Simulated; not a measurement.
| atom | x (Å) | y (Å) | z (Å) |
| --- | --- | --- | --- |
| C | 1.1187 | 0.0503 | -1.3792 |
| O | 0.3542 | 0.2789 | -0.2346 |
| Se | 1.0592 | 1.5203 | -2.7444 |
| H | 0.6862 | 1.0700 | 0.2022 |
| H | 2.1768 | -0.1274 | -1.1725 |
| H | 0.6956 | -0.8153 | -1.8835 |
| H | 2.2519 | 2.2104 | -2.2247 |

Geometry: B3LYP-D3(BJ)/6-311G**.

Level of theory: isolated molecule in a Gaussian basis; Kohn-Sham density functional theory, functional PBE0.

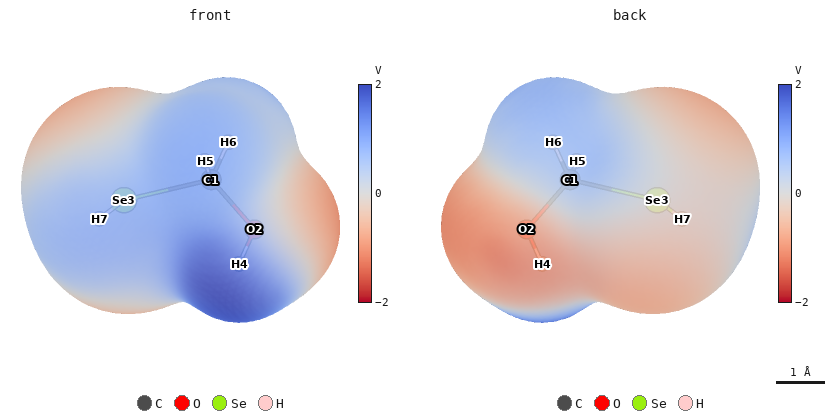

CH$_{4}$OSe (SMILES OC[SeH]). The electrostatic potential painted on the density surface at 0.001 e/bohr³, seen from the front and from behind; the colour scale runs from red (negative) to blue (positive).

### Which sites attract a positive test charge, and which a negative one?

A positive charge is drawn to the negative regions and a negative charge to the positive ones. The most negative region (about −1.1 V, or −25 kcal/mol for a unit charge) lies over O2, the most positive (about +1.9 V, or +44 kcal/mol for a unit charge) over H4. O2 is a likely acceptor of a hydrogen bond.

Cost: the run behind this (7 atoms in its input) took 3.9 s on 2 threads of Arm Neoverse V1. Command: `dft run input.yaml --threads 2 --pin off --max-ram 4350MiB --events-out events.jsonl --progress --plain --runs-dir runs`. The host was shared, and the program was a development build.
